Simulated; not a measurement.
Single-point calculation, with input and output: NaWN2

System: NaWN2 (4 atoms in the cell).
Method: DFT PBE, scalar-relativistic, plane waves, PAW, spin-polarised.

The structure was made by a generator, so it may or may not be a known phase. Figures and captions count atoms from 1; the log counts them from 0 in places.

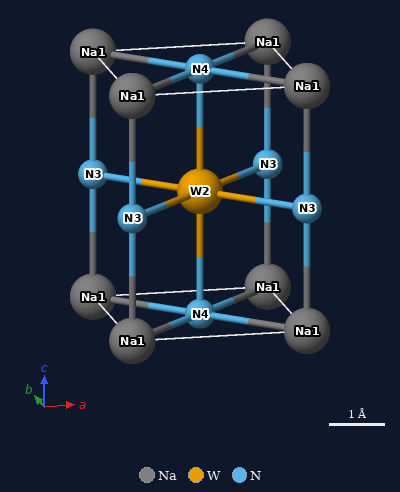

**Figure 1.** The input geometry (ball-and-stick view of the cell of the calculation, seen slightly off an axis; atoms are numbered from 1 in the order of the input). An atom can appear more than once, as a periodic image.

Input file:
```yaml
crystal:
  lattice:
    - [3.28168257, 0.0, 0.0]
    - [0.0, 3.28168257, 0.0]
    - [0.0, 0.0, 4.641]
  atoms:
    - { symbol: Na, position: [0.0, 0.0, 0.0] }
    - { symbol: W, position: [0.5, 0.5, 0.5] }
    - { symbol: "N", position: [0.0, 0.0, 0.5] }
    - { symbol: "N", position: [0.5, 0.5, 0.0] }
basis:
  ecutwfc: 420
kpoints:
  mp_grid: { grid: [6, 6, 4] }
hamiltonian:
  xc: pbe
scf:
  occupations: { method: gaussian, width: 0.1 }
  lower_state_search: "off"
output:
  forces: true
  stress: true
  eigenvalues: true
  populations: true
magnetization:
  spin_polarized: true
```

Command:
```bash
dft run input.yaml --threads 1 --pin off --max-ram 2560MiB --backend cpu --events-out ev --progress --plain --runs-dir out
```

Log:
```
band count auto-derived: 23 (N_el = 33.0; filled up to band 17; 21 by the electrons, moments and atoms)
Engine: dft, x86_64-unknown-linux-gnu
Pseudopotentials: kind: paw
Pseudopotential: Na, paw, valence charge 9, recommended cutoff 420 eV (normal), Na.paw
Pseudopotential: W, paw, valence charge 14, recommended cutoff 420 eV (normal), W.paw
Pseudopotential: N, paw, valence charge 5, recommended cutoff 420 eV (normal), N.paw
Functional definition: PBE
  parameter kappa = 0.804
  parameter beta = 0.06672455060314922
  exchange = pbe_x(kappa = kappa, mu = beta*pi^2/3)
  correlation = pbe_c(beta = beta)
Crystal: 4 atoms, lattice volume = 49.981 Å³
Basis set: ecut = 420 eV, 999 PW (Γ), exchange–correlation on 48×48×64 points (8 copies of the dense FFT grid, shifted against one another)
Bands: 23, of which v1, the nominal top of the filled ones, is band 17 counted from 1 (16 counted from 0)
Symmetry: 16 space group operations
Space group: P4/mmm (ITA 123), of the structure as read, at distance tolerance 3.7e-5 Å
k-points: 30 of 144
Non-local potential: Na, projectors of the file, l = 0: 3, l = 1: 2, l = 2: 1
Non-local potential: W, projectors of the file, l = 0: 3, l = 1: 2, l = 2: 2, l = 3: 1
Non-local potential: N, projectors of the file, l = 0: 2, l = 1: 2, l = 2: 1
PAW form: soft (Blöchl's): semilocal exchange-correlation on the pseudo side does not see the compensation charge
PAW one-centre angular grid: Na, 110 points (default); XC on 64 Gauss nodes
PAW one-centre angular grid: W, 590 points (default); XC on 64 Gauss nodes
PAW one-centre angular grid: N, 110 points (default); XC on 64 Gauss nodes
Initial density: superposition of atomic densities (chi_scale 0.1, normalization cell, long waves kept (reshape's long-wave potential 0.00 eV rms))
Initial wavefunctions: pseudopotential atomic-orbital guess
Functional: x = pbe(κ = 0.804, μ = 0.2195149727645171), c = pbe(β = 0.06672455060314922)
SCF iter   1: F=—  HF=-12642.772361 eV  |F-HF|=—  |Δ(HF+E_count)|=         —  Δρ=7.46e-2 (↑7.46e-2 ↓7.46e-2)  dr2=2.29e1  dr2_m=0.00e0  M=0.000 μB ∫|m|=0.000 μB  β_m=0.30  ethr=3.10e-3  ⟨swp⟩=5.0  Hψ=2662  notcnv=0
preconditioner: auto → none  [insulator: Δε(μ)=0.110 eV  Ē_g=10.778 eV  σ=0.100 eV  W_gap=0.53  n_scr=14 (ndim 8)  ℏωp=21.7 eV  f_vac=0.000  D(μ)=2.07/eV (n_scr^D=20)  ε∞_Penn≈5.0]
SCF iter   2: F=—  HF=-12640.570359 eV  |F-HF|=—  |Δ(HF+E_count)|=    2.20e0  Δρ=9.69e-2 (↑9.69e-2 ↓9.69e-2)  dr2=3.37e1  dr2_m=0.00e0  M=0.000 μB ∫|m|=0.000 μB  β_m=0.20  ethr=3.10e-3  ⟨swp⟩=3.4  Hψ=1675  notcnv=0  defer=50
preconditioner: auto → Kerker (q_TF=auto, 2.546 Å⁻¹)  [metal: Δε(μ)=0.070 eV  Ē_g=13.838 eV  σ=0.100 eV  W_gap=0.35  n_scr=14 (ndim 8)  ℏωp=25.2 eV  f_vac=0.000  D(μ)=3.35/eV (n_scr^D=36)]
spin=Collinear: Kerker preconditioning applied to the charge; magnetization (m = ρ↑ − ρ↓) channel mixes plain (no charge-response kernel on spin).
SCF iter   3: F=—  HF=-12638.178864 eV  |F-HF|=—  |Δ(HF+E_count)|=    2.39e0  Δρ=2.67e-2 (↑2.67e-2 ↓2.67e-2)  dr2=2.69e0  dr2_m=0.00e0  M=0.000 μB ∫|m|=0.000 μB  β_m=0.31  ethr=3.10e-3  ⟨swp⟩=2.9  Hψ=1387  notcnv=0  defer=47
SCF iter   4: F=—  HF=-12637.864892 eV  |F-HF|=—  |Δ(HF+E_count)|=   3.14e-1  Δρ=3.27e-2 (↑3.27e-2 ↓3.27e-2)  dr2=3.25e0  dr2_m=0.00e0  M=0.000 μB ∫|m|=0.000 μB  β_m=0.65  ethr=3.10e-3  ⟨swp⟩=2.8  Hψ=1339  notcnv=0  defer=49
SCF iter   5: F=—  HF=-12634.192714 eV  |F-HF|=—  |Δ(HF+E_count)|=    3.67e0  Δρ=8.36e-2 (↑7.73e-2 ↓8.36e-2)  dr2=6.44e0  dr2_m=2.27e0  M=3.893 μB ∫|m|=3.893 μB  ethr=3.10e-3  ⟨swp⟩=1.9  Hψ=927  notcnv=0  defer=48
Mixer restart at iter 5: flushing history
SCF iter   6: F=—  HF=-12636.750473 eV  |F-HF|=—  |Δ(HF+E_count)|=         —  Δρ=4.64e-2 (↑4.64e-2 ↓4.30e-2)  dr2=1.41e0  dr2_m=7.36e-1  M=1.443 μB ∫|m|=1.458 μB  β_m=0.65  ethr=3.10e-3  ⟨swp⟩=4.0  Hψ=3121  notcnv=0  defer=73
SCF iter   7: F=—  HF=-12637.470023 eV  |F-HF|=—  |Δ(HF+E_count)|=   7.20e-1  Δρ=5.19e-2 (↑3.51e-2 ↓5.19e-2)  dr2=3.10e0  dr2_m=4.85e-1  M=0.509 μB ∫|m|=0.575 μB  β_m=0.63  ethr=3.10e-3  ⟨swp⟩=2.3  Hψ=2364  notcnv=0  defer=75
SCF iter   8: F=—  HF=-12637.424684 eV  |F-HF|=—  |Δ(HF+E_count)|=   4.53e-2  Δρ=2.20e-2 (↑2.20e-2 ↓1.67e-2)  dr2=1.44e-1  dr2_m=1.47e-1  M=0.368 μB ∫|m|=0.429 μB  β_m=0.70  ethr=3.10e-3  ⟨swp⟩=2.0  Hψ=2118  notcnv=0  defer=84
SCF iter   9: F=—  HF=-12637.533803 eV  |F-HF|=—  |Δ(HF+E_count)|=   1.09e-1  Δρ=1.35e-2 (↑1.22e-2 ↓1.35e-2)  dr2=1.65e-1  dr2_m=4.29e-2  M=0.244 μB ∫|m|=0.279 μB  β_m=0.58  ethr=4.38e-4  ⟨swp⟩=2.0  Hψ=2537  notcnv=0  defer=94
SCF iter  10: F=—  HF=-12637.545347 eV  |F-HF|=—  |Δ(HF+E_count)|=   1.15e-2  Δρ=4.00e-3 (↑2.19e-3 ↓4.00e-3)  dr2=1.08e-2  dr2_m=1.98e-3  M=0.103 μB ∫|m|=0.144 μB  β_m=0.61  ethr=4.38e-4  ⟨swp⟩=2.0  Hψ=1887  notcnv=0  defer=95
SCF iter  11: F=—  HF=-12637.544836 eV  |F-HF|=—  |Δ(HF+E_count)|=   5.11e-4  Δρ=2.10e-3 (↑8.60e-4 ↓2.10e-3)  dr2=2.13e-3  dr2_m=6.61e-4  M=0.058 μB ∫|m|=0.092 μB  β_m=0.81  ethr=3.27e-5  ⟨swp⟩=1.7  Hψ=1781  notcnv=0  defer=94
SCF iter  12: F=—  HF=-12637.545260 eV  |F-HF|=—  |Δ(HF+E_count)|=   4.24e-4  Δρ=8.15e-4 (↑7.34e-4 ↓8.15e-4)  dr2=9.76e-4  dr2_m=1.68e-4  M=0.043 μB ∫|m|=0.052 μB  β_m=0.82  ethr=6.45e-6  ⟨swp⟩=2.1  Hψ=1990  notcnv=0  defer=94
Mixer restart at iter 12: flushing history
SCF iter  13: F=—  HF=-12637.545454 eV  |F-HF|=—  |Δ(HF+E_count)|=         —  Δρ=1.57e-4 (↑1.57e-4 ↓1.57e-4)  dr2=8.39e-5  dr2_m=0.00e0  M=0.000 μB ∫|m|=0.000 μB  β_m=0.82  ethr=2.96e-6  ⟨swp⟩=6.0  Hψ=2157  notcnv=0  defer=33
SCF iter  14: F=—  HF=-12637.545465 eV  |F-HF|=—  |Δ(HF+E_count)|=   1.08e-5  Δρ=3.04e-4 (↑3.04e-4 ↓3.04e-4)  dr2=3.07e-4  dr2_m=0.00e0  M=0.000 μB ∫|m|=0.000 μB  β_m=0.82  ethr=2.54e-7  ⟨swp⟩=2.1  Hψ=1369  notcnv=0  defer=33
SCF iter  15: F=—  HF=-12637.545442 eV  |F-HF|=—  |Δ(HF+E_count)|=   2.36e-5  Δρ=7.43e-5 (↑7.43e-5 ↓7.43e-5)  dr2=2.13e-5  dr2_m=0.00e0  M=0.000 μB ∫|m|=0.000 μB  β_m=0.71  ethr=2.54e-7  ⟨swp⟩=2.0  Hψ=789  notcnv=0  defer=33
SCF iter  16: F=—  HF=-12637.545440 eV  |F-HF|=—  |Δ(HF+E_count)|=   1.75e-6  Δρ=2.75e-5 (↑2.75e-5 ↓2.75e-5)  dr2=2.87e-6  dr2_m=0.00e0  M=0.000 μB ∫|m|=0.000 μB  β_m=0.67  ethr=6.45e-8  ⟨swp⟩=1.5  Hψ=666  notcnv=0  defer=33
SCF iter  17: F=—  HF=-12637.545439 eV  |F-HF|=—  |Δ(HF+E_count)|=   4.27e-7  Δρ=9.68e-6 (↑9.68e-6 ↓9.68e-6)  dr2=4.25e-7  dr2_m=0.00e0  M=0.000 μB ∫|m|=0.000 μB  β_m=0.77  ethr=8.68e-9  ⟨swp⟩=1.6  Hψ=680  notcnv=0  defer=33
SCF iter  18: F=-12637.545439 eV  HF=-12637.545439 eV  |F-HF|=1.69e-8  |Δ(HF+E_count)|=   9.79e-8  Δρ=3.13e-6 (↑3.13e-6 ↓3.13e-6)  dr2=2.51e-8  dr2_m=0.00e0  M=0.000 μB ∫|m|=0.000 μB  ethr=3.03e-10  ⟨swp⟩=5.9  Hψ=2765  notcnv=0
SCF 1 converged in 18 iterations: F = -12637.545439 eV  dr2 = 2.51e-8
  greatest PAW one-centre occupation: 1.000 electrons in one spin orbital (limit 2), on the W atom at site 1 (counted from 0), in its partial waves of l = 0
```

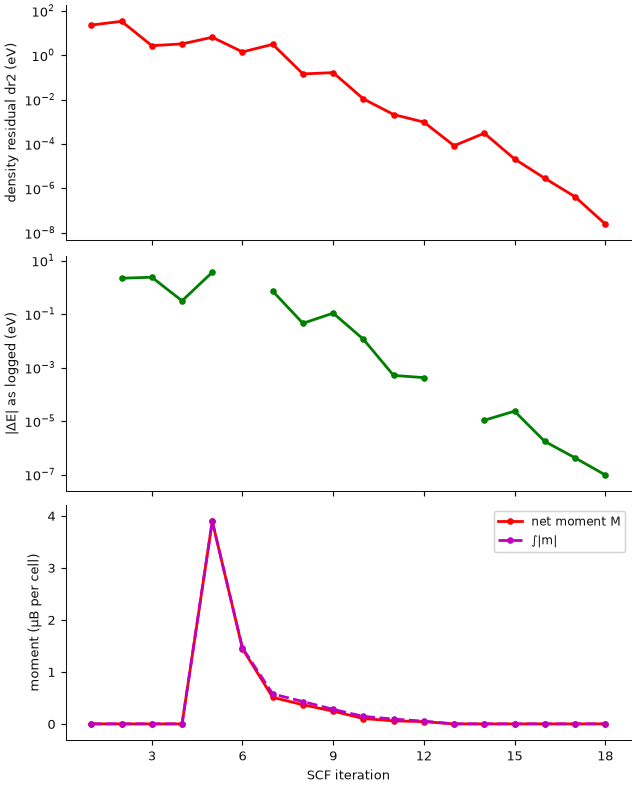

**Figure 2.** Convergence of the self-consistent field: density residual dr2, size of the energy change and magnetic moment against the SCF iteration. The residual falls unevenly and jumps up by a factor of two or more 2 times on the way down. The net moment starts and ends at 0.0 μB per cell, with excursions between 0.0 and 3.9 on the way, and ∫|m| falls to zero.

```
SCF converged after 18 iterations
Magnetization: 0.0000 μB (16.5000 up, 16.5000 down)
Absolute magnetization: 0.0000 μB (∫|ρ↑−ρ↓|)
Spin contamination: 0.0000 ħ² per cell (⟨S²⟩ above its minimum at these occupations)
Per-site moments (μB) at R_I (Å): [(0.0, 0.9572062495663375), (0.0, 0.9572062495663375), (0.0, 0.9572062495663375), (0.0, 0.9572062495663375)]
Free energy (F): -12637.545439 eV
Harris-Foulkes:  -12637.545439 eV  (|F-HF|=1.69e-8)
Internal energy: -12637.535450 eV  (E = F + TS)
E sigma→0 (E₀):  -12637.540444 eV
Entropy (-TS):   -0.009990 eV (-2.497 meV/atom)
Fermi energy:    10.676535 eV
--- Per-component energies (eV) ---
  E_band       = -356.118367
  E_kinetic    = 810.394353
  E_local      = -2235.130198  (includes V_loc(G=0)·N_el)
  E_nonlocal   = 205.779896
  E_hartree    = 747.177579
  E_xc         = -419.274217
  E_vxc        = -432.575677  (∫ρ·V_xc dr)
  E_paw        = -9076.975424  (= ΣΔE_a)
  E_vpaw       = -198.939177  (= ΣTr[D̂ρ^β])
  E_aug_tail   = 0.000028  (compensation charges beyond the density's cutoff)
  E_ewald      = -2669.507467
  E_smearing   = -0.009990  (= −TS)
  E_closure    = -0.000000  (closes the sum)
  Σ components = -12637.545439   (vs F -12637.545439, Δ=0.00e0)
--- Forces (eV/Å), atoms counted from 1 ---
  atom   1  Na    -0.00000000     0.00000000     0.00000000
  atom   2  W      0.00000000    -0.00000000    -0.00000000
  atom   3  N      0.00000000     0.00000000     0.00000000
  atom   4  N     -0.00000000    -0.00000000    -0.00000000
  max |Σ_I F_I| component: 7.77e-29 eV/Å
--- Stress (GPa, compression-positive) ---
      -25.682863       0.000000      -0.000000
        0.000000     -25.682863       0.000000
       -0.000000       0.000000     -47.269679
  P = ⅓ Tr σ = -32.8785 GPa (-328.785 kbar)
--- Band table (eV; the first three rows and the last of 60) ---
  k-point 0 ↑: bands = ["-64.9224", "-38.8198", "-28.9932", "-28.9932", "-28.8229", "-10.8298", "-10.7281", "-10.7281", "-4.3439", "-2.2000", "7.1016", "7.6970", "8.4641", "8.4641", "10.1847", "10.7425", "10.7425", "10.7981", "10.7981", "10.9269", "12.0770", "13.5813", "19.8074"]
  k-point 1 ↑: bands = ["-64.9224", "-38.8198", "-28.9931", "-28.9931", "-28.8243", "-10.8483", "-10.7282", "-10.7282", "-4.2167", "-2.0834", "6.6001", "7.7154", "8.4866", "8.4866", "8.6628", "9.6775", "9.6775", "10.9304", "12.1016", "12.1016", "12.5142", "15.7443", "19.5908"]
  k-point 2 ↑: bands = ["-64.9224", "-38.8198", "-28.9930", "-28.9930", "-28.8257", "-10.8666", "-10.7283", "-10.7283", "-4.0860", "-1.9537", "5.9873", "7.7340", "7.9996", "8.5275", "8.5275", "9.2456", "9.2456", "10.9339", "12.6037", "12.7808", "12.7808", "18.3272", "18.5604"]
  k-point 29 ↓: bands = ["-64.9127", "-38.8105", "-29.1184", "-29.1184", "-28.8016", "-10.8348", "-10.8103", "-10.8103", "-3.4391", "-1.2698", "6.5429", "6.8558", "6.8558", "7.4386", "7.4386", "8.6576", "11.9514", "11.9514", "12.4306", "13.0071", "13.8554", "19.5508", "19.5508"]
--- Löwdin populations: 4 sites ---
  site symbol       q [e]    m [muB]
     0     Na      8.3212     0.0000
     1      W     12.8380     0.0000
     2      N      5.8351     0.0000
     3      N      5.8682     0.0000
  spilling = 0.004168 (of n_electrons = 33.000000)
```

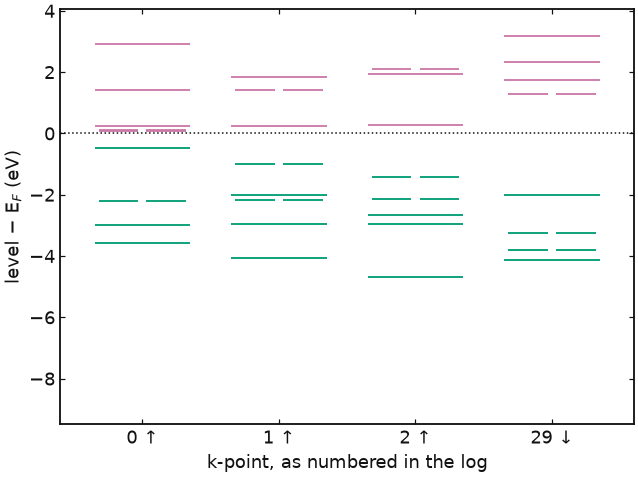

**Figure 3.** Kohn–Sham levels near the Fermi level (dotted) at the few k-points that the log prints; levels within 0.02 eV of each other stand side by side. The system is metallic on the full mesh.

Results in brief:

- outcome: converged
- space group (tolerance 0.01 Å): P4/mmm (123)
- electrons treated: 33
- free energy: −12637.5454 eV
- Fermi energy: 10.677 eV
- gap on the k-point mesh: none (metallic)
- net moment of the cell: 0.00 μB
- integrated absolute moment: 0.00 μB
- pressure: −32.88 GPa
- largest force (length of the vector): under 0.001 eV/Å
- hardware: 1 thread of Intel Xeon @ 2.50GHz (Skylake/Cascade Lake), 189 GiB of memory available, shared host
- wall time: 11 s
- peak memory: 0.36 GiB

Warnings of the run: spin is on but no starting moments are given. Spin–orbit coupling is left out, which matters for W.
